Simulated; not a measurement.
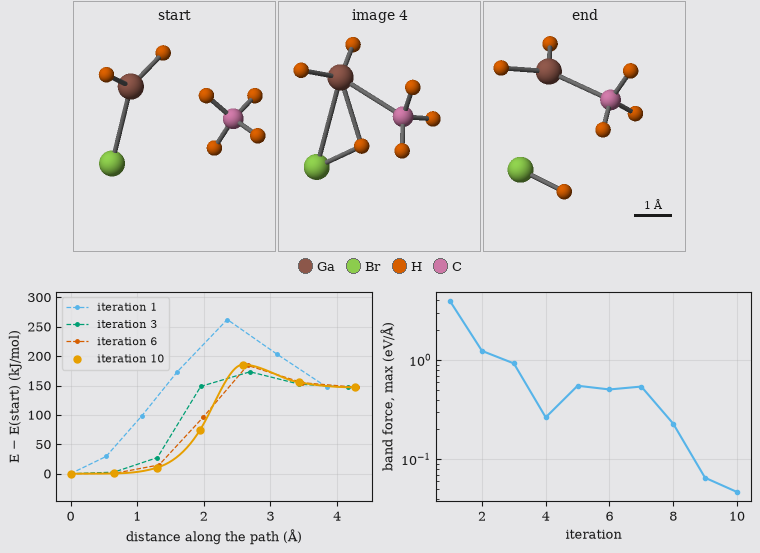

A nudged-elastic-band calculation for CH6BrGa, made up of GaH$_{2}$Br and CH$_{4}$. Images are numbered from 0 (start) to 6 (end). The plot follows the band through its iterations. Style: ball-and-stick. Shown at a tilt.

All numbers below come from RKS B3LYP-D4/def2-SVP. Settings: 5 movable images; climbing image; force threshold 0.05 eV/Å; iteration limit 60; starting path through a guess of the saddle point.

### How did the profile develop, and is the result final?

The result is final at these settings. The band converged in 10 iterations. The largest component of the band force went from 3.9 to 0.047 eV/Å. The climbing image converged on the top of the path. Its vibrational analysis gives one imaginary mode (807i cm⁻¹), as a transition state must have. The first iteration put the highest image at 262.2 kJ/mol. Forward barrier 185.5 kJ/mol, backward barrier 38.5 kJ/mol, with image 4 at the top; the reaction energy is +146.9 kJ/mol.

Limits of the set-up: the start holds two separate molecules, 2.8 Å apart at their closest, whose relative position is a soft coordinate.

The run took 2.4 min on 2 threads of Arm Neoverse V2 (shared host), peak memory 0.28 GiB.
